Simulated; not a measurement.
## Geometry relaxation of InN₂H₅

InN₂H₅, SMILES [NH2][InH][NH2], computed with B3LYP/def2-SVP, RKS, core potentials def2-SVP.

The geometry comes from this level: PBE0-D4/def2-TZVP.

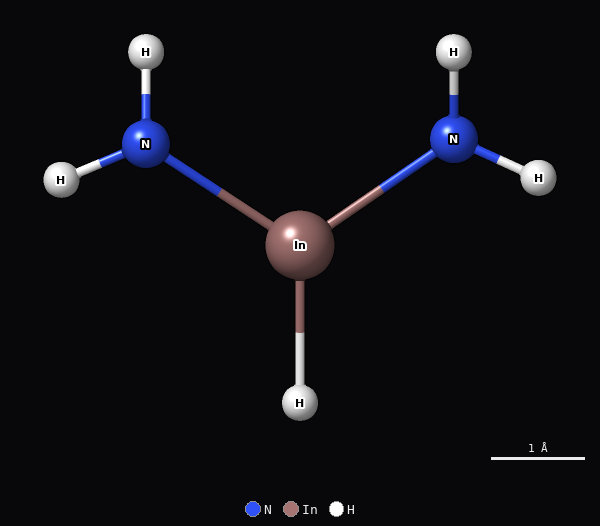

**Figure 1.** The structure as given in the input (ball-and-stick view, seen on its broad side). Sticks mark near contacts. Bond lengths as drawn: H–In 1.70 Å, H–N 1.01 Å and In–N 2.02 Å.

The input:
```yaml
crystal:
  periodic: [false, false, false]
  atoms:
    - {symbol: N, position_ang: [-0.969700, 0.858000, -1.127000]}
    - {symbol: In, position_ang: [0.248000, 0.564800, 0.455500]}
    - {symbol: "N", position_ang: [0.742700, -1.375200, 0.709600]}
    - {symbol: H, position_ang: [-1.482100, 0.076800, -1.506600]}
    - {symbol: H, position_ang: [-1.538200, 1.689200, -1.171800]}
    - {symbol: H, position_ang: [0.799000, 1.819200, 1.467500]}
    - {symbol: H, position_ang: [1.570900, -1.614700, 1.231800]}
    - {symbol: H, position_ang: [0.629500, -2.018100, -0.059000]}
basis:
  gaussian:
    orbitals: def2-SVP
hamiltonian:
  xc: {name: B3LYP}
relax: {}
```

Launch command:
```bash
dft run run.yaml --threads 1 --pin off --max-ram 3480MiB --events-out events.jsonl --progress --plain --runs-dir runs
```

What the program printed:
```
The last accepted step is kept in runs//last_step.txt (removed where the run ends without a failure and the disk answers)
Functional definition: B3LYP
  name "B3LYP"
  parameter a0 = 0.2
  parameter ax = 0.72
  parameter ac = 0.81
  exchange = (1 - a0 - ax)*slater_x + ax*b88_x + a0*exact_x
  correlation = (1 - ac)*vwn_rpa_c + ac*lyp_c
961 factors; integrals over basis functions are off by at most 2.8e-4 eV
mean field evaluation 1: about -8220.0524 eV, gradient 8.3e1 eV
mean field evaluation 2: about -8174.1699 eV, gradient 1.5e2 eV
mean field evaluation 4: about -8234.4515 eV, gradient 3.1e0 eV
mean field evaluation 8: about -8234.5089 eV, gradient 1.1e-1 eV
mean field evaluation 16: about -8234.5089 eV, gradient 1.6e-5 eV
mean field -8234.50893211 eV, -302.6126217046 hartree, gradient 1.6e-5 eV, S^2 0.000000; 0 other end points of the search recorded, 0 dependent functions left out
the calculation of the forces begins
reference -8234.50919451 eV, -302.6126313473 hartree; 20, 20 occupied and 59, 59 virtual orbitals, 961 factors
relax step   1: F+E_penalty+E_count = -8234.50893211 eV  Δ(F+E_penalty+E_count) = +0.000e0 eV  max|allowed force component| = 3.207e-1 eV/Å  Δτ_max = 0.0000 Å  (25 SCF iters, accepted)
these checks for a lower state are left out or cut short: starts, cluster_reference, orbital_swaps, neighbouring_geometries, increment
961 factors; integrals over basis functions are off by at most 2.9e-4 eV
mean field -8234.52854567 eV, -302.6133424893 hartree, gradient 1.3e-5 eV, S^2 0.000000; 0 other end points of the search recorded, 0 dependent functions left out
the calculation of the forces begins
reference -8234.52880949 eV, -302.6133521846 hartree; 20, 20 occupied and 59, 59 virtual orbitals, 961 factors
relax step   2: F+E_penalty+E_count = -8234.52854567 eV  Δ(F+E_penalty+E_count) = -1.961e-2 eV  max|allowed force component| = 1.229e-1 eV/Å  Δτ_max = 0.0393 Å  (28 SCF iters, accepted)
these checks for a lower state are left out or cut short: starts, cluster_reference, orbital_swaps, neighbouring_geometries, increment
961 factors; integrals over basis functions are off by at most 2.9e-4 eV
mean field -8234.52975459 eV, -302.6133869165 hartree, gradient 1.4e-5 eV, S^2 0.000000; 0 other end points of the search recorded, 0 dependent functions left out
the calculation of the forces begins
reference -8234.53001842 eV, -302.6133966119 hartree; 20, 20 occupied and 59, 59 virtual orbitals, 961 factors
relax step   3: F+E_penalty+E_count = -8234.52975459 eV  Δ(F+E_penalty+E_count) = -1.209e-3 eV  max|allowed force component| = 2.844e-2 eV/Å  Δτ_max = 0.0098 Å  (28 SCF iters, accepted)
these checks for a lower state are left out or cut short: starts, cluster_reference, orbital_swaps, neighbouring_geometries, increment
961 factors; integrals over basis functions are off by at most 2.9e-4 eV
mean field evaluation 32: about -8234.5007 eV, gradient 1.8e0 eV
mean field -8234.53008043 eV, -302.6133988908 hartree, gradient 1.1e-5 eV, S^2 0.000000; 0 other end points of the search recorded, 0 dependent functions left out
the calculation of the forces begins
reference -8234.53034447 eV, -302.6134085941 hartree; 20, 20 occupied and 59, 59 virtual orbitals, 961 factors
relax step   4: F+E_penalty+E_count = -8234.53008043 eV  Δ(F+E_penalty+E_count) = -3.258e-4 eV  max|allowed force component| = 1.217e-2 eV/Å  Δτ_max = 0.0201 Å  (27 SCF iters, accepted)
these checks for a lower state are left out or cut short: starts, cluster_reference, orbital_swaps, neighbouring_geometries, increment
961 factors; integrals over basis functions are off by at most 2.9e-4 eV
mean field -8234.53020796 eV, -302.6134035775 hartree, gradient 1.2e-5 eV, S^2 0.000000; 0 other end points of the search recorded, 0 dependent functions left out
the calculation of the forces begins
reference -8234.53047199 eV, -302.6134132804 hartree; 20, 20 occupied and 59, 59 virtual orbitals, 961 factors
relax step   5: F+E_penalty+E_count = -8234.53020796 eV  Δ(F+E_penalty+E_count) = -1.275e-4 eV  max|allowed force component| = 1.257e-2 eV/Å  Δτ_max = 0.0240 Å  (27 SCF iters, accepted)
these checks for a lower state are left out or cut short: starts, cluster_reference, orbital_swaps, neighbouring_geometries, increment
961 factors; integrals over basis functions are off by at most 2.9e-4 eV
mean field -8234.53025779 eV, -302.6134054087 hartree, gradient 2.2e-5 eV, S^2 0.000000; 0 other end points of the search recorded, 0 dependent functions left out
the calculation of the forces begins
reference -8234.53052179 eV, -302.6134151107 hartree; 20, 20 occupied and 59, 59 virtual orbitals, 961 factors
relax step   6: F+E_penalty+E_count = -8234.53025779 eV  Δ(F+E_penalty+E_count) = -4.983e-5 eV  max|allowed force component| = 1.268e-3 eV/Å  Δτ_max = 0.0078 Å  (22 SCF iters, accepted)
961 factors; integrals over basis functions are off by at most 2.9e-4 eV
mean field evaluation 64: about -8234.5303 eV, gradient 3.4e-3 eV
```

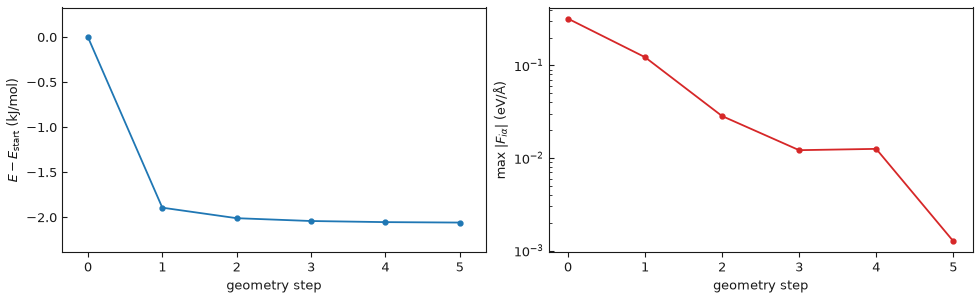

**Figure 2.** Progress of the relaxation, step by step (the first geometry is step 0 here and step 1 in the log).

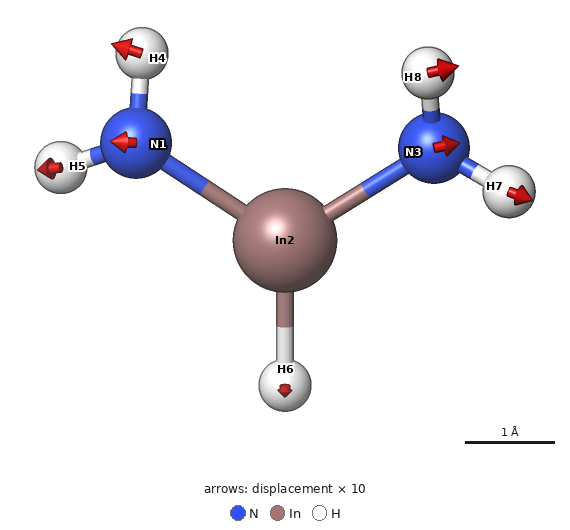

**Figure 3.** The starting structure with the displacements as red arrows, magnified 10 times (ball-and-stick view, seen at a tilt). The two geometries are laid on each other by the best rigid fit. The energy falls by 2.06 kJ/mol in 5 geometry steps. The largest force component goes from 0.32 to 0.0013 eV/Å. The largest moves after the best rigid fit, 0.037 Å, are those of H4 and H8. Largest moves by element: H 0.037 Å, N 0.031 Å, In 0.001 Å. Distances before and after: In2–N3 2.018 → 2.045 Å, In2–H6 1.703 → 1.719 Å, N1–H4 1.008 → 1.018 Å. (Atoms are counted from 1 in the order of the input.)

```
mean field -8234.53025779 eV, -302.6134054087 hartree, gradient 2.2e-5 eV, S^2 0.000000; 1 other end points of the search recorded, 0 dependent functions left out
the calculation of the forces begins
reference -8234.53052179 eV, -302.6134151107 hartree; 20, 20 occupied and 59, 59 virtual orbitals, 961 factors
Total energy: -8234.53052179 eV, -302.6134151107 hartree
Atom 0 at    -0.979494     0.876069    -1.150529 Å, force    -0.000810     0.000196    -0.000499 eV/Å
Atom 1 at     0.247764     0.564171     0.455029 Å, force     0.000283     0.000641     0.000473 eV/Å
Atom 2 at     0.749865    -1.399050     0.728665 Å, force     0.000414    -0.000787     0.000027 eV/Å
Atom 3 at    -1.506236     0.092669    -1.530333 Å, force     0.000765     0.001268     0.000968 eV/Å
Atom 4 at    -1.558969     1.711648    -1.176509 Å, force    -0.000051    -0.001227    -0.000603 eV/Å
Atom 5 at     0.803837     1.830389     1.476311 Å, force    -0.000314    -0.000685    -0.000547 eV/Å
Atom 6 at     1.596161    -1.626938     1.244901 Å, force    -0.000644    -0.000649    -0.000860 eV/Å
Atom 7 at     0.647171    -2.048959    -0.047535 Å, force     0.000357     0.001243     0.001041 eV/Å
Dipole moment:    -0.027082    -0.061641    -0.049667 e Å
```

Trajectory as extended XYZ (Å, eV, eV/Å), 6 frames, from step=1 to step=6:
```
8
Properties=species:S:1:pos:R:3:forces:R:3 step=1 energy=-8234.50893
N    -0.9697    0.8580   -1.1270    0.1146   0.0590  -0.1554
In    0.2480    0.5648    0.4555    0.1099   0.2505   0.2019
N     0.7427   -1.3752    0.7096   -0.1244  -0.0754   0.1405
H    -1.4821    0.0768   -1.5066   -0.2055  -0.2909  -0.1759
H    -1.5382    1.6892   -1.1718   -0.2268   0.3207  -0.0518
H     0.7990    1.8192    1.4675    0.0614   0.1400   0.1128
H     1.5709   -1.6147    1.2318    0.3143  -0.1269   0.2100
H     0.6295   -2.0181   -0.0590   -0.0436  -0.2771  -0.2821
8
Properties=species:S:1:pos:R:3:forces:R:3 step=2 energy=-8234.52855
N    -0.9939    0.8730   -1.1331    0.1229  -0.0219   0.0410
In    0.2506    0.5707    0.4602    0.0020   0.0044   0.0036
N     0.7666   -1.3909    0.7152   -0.0924   0.0932   0.0162
H    -1.4970    0.0905   -1.5402   -0.0352  -0.0502  -0.0145
H    -1.5629    1.7112   -1.1908   -0.0452   0.0648   0.0143
H     0.8082    1.8402    1.4843   -0.0231  -0.0525  -0.0423
H     1.5934   -1.6413    1.2474    0.0725  -0.0038   0.0352
H     0.6351   -2.0535   -0.0430   -0.0016  -0.0341  -0.0535
8
Properties=species:S:1:pos:R:3:forces:R:3 step=3 energy=-8234.52975
N    -0.9877    0.8731   -1.1378    0.0265  -0.0034  -0.0149
In    0.2493    0.5676    0.4578    0.0028   0.0063   0.0050
N     0.7599   -1.3921    0.7191   -0.0284  -0.0006   0.0118
H    -1.5009    0.0899   -1.5342   -0.0132  -0.0023  -0.0008
H    -1.5587    1.7125   -1.1848   -0.0156   0.0072   0.0054
H     0.8050    1.8330    1.4785    0.0010   0.0022   0.0018
H     1.5932   -1.6340    1.2482    0.0179  -0.0022  -0.0013
H     0.6401   -2.0502   -0.0467    0.0091  -0.0073  -0.0070
8
Properties=species:S:1:pos:R:3:forces:R:3 step=4 energy=-8234.53008
N    -0.9760    0.8773   -1.1517    0.0035   0.0080   0.0065
In    0.2486    0.5658    0.4562    0.0014   0.0042   0.0038
N     0.7472   -1.3983    0.7314    0.0035   0.0082   0.0063
H    -1.4929    0.0916   -1.5396   -0.0042  -0.0056   0.0031
H    -1.5665    1.7052   -1.1678   -0.0052   0.0076  -0.0098
H     0.8049    1.8328    1.4782   -0.0052  -0.0122  -0.0099
H     1.6021   -1.6236    1.2341    0.0043  -0.0104   0.0075
H     0.6327   -2.0509   -0.0407    0.0018   0.0002  -0.0075
8
Properties=species:S:1:pos:R:3:forces:R:3 step=5 energy=-8234.53021
N    -0.9801    0.8769   -1.1524   -0.0112  -0.0016  -0.0032
In    0.2466    0.5618    0.4532    0.0030   0.0059   0.0046
N     0.7500   -1.4009    0.7298    0.0061  -0.0080  -0.0050
H    -1.5129    0.0947   -1.5267    0.0036   0.0070  -0.0012
H    -1.5562    1.7152   -1.1783    0.0078  -0.0126   0.0025
H     0.8027    1.8279    1.4744    0.0014   0.0034   0.0028
H     1.5952   -1.6268    1.2493   -0.0106   0.0047  -0.0081
H     0.6546   -2.0488   -0.0493   -0.0001   0.0013   0.0076
8
Properties=species:S:1:pos:R:3:forces:R:3 step=6 energy=-8234.53026
N    -0.9795    0.8761   -1.1505   -0.0008   0.0002  -0.0005
In    0.2478    0.5642    0.4550    0.0003   0.0006   0.0005
N     0.7499   -1.3990    0.7287    0.0004  -0.0008   0.0000
H    -1.5062    0.0927   -1.5303    0.0008   0.0013   0.0010
H    -1.5590    1.7116   -1.1765   -0.0001  -0.0012  -0.0006
H     0.8038    1.8304    1.4763   -0.0003  -0.0007  -0.0005
H     1.5962   -1.6269    1.2449   -0.0006  -0.0006  -0.0009
H     0.6472   -2.0490   -0.0475    0.0004   0.0012   0.0010
```

Results in brief:

```tsv
quantity	value
outcome	converged
total energy	−302.613415 hartree
basis functions	79
largest force	0.002 eV/Å
SCF solution under orbital rotations	stable
dipole moment	0.40 D
hardware	1 thread of Arm Neoverse V2, 24 GiB of memory available, shared host
wall time	19 s
peak memory	0.16 GiB
```
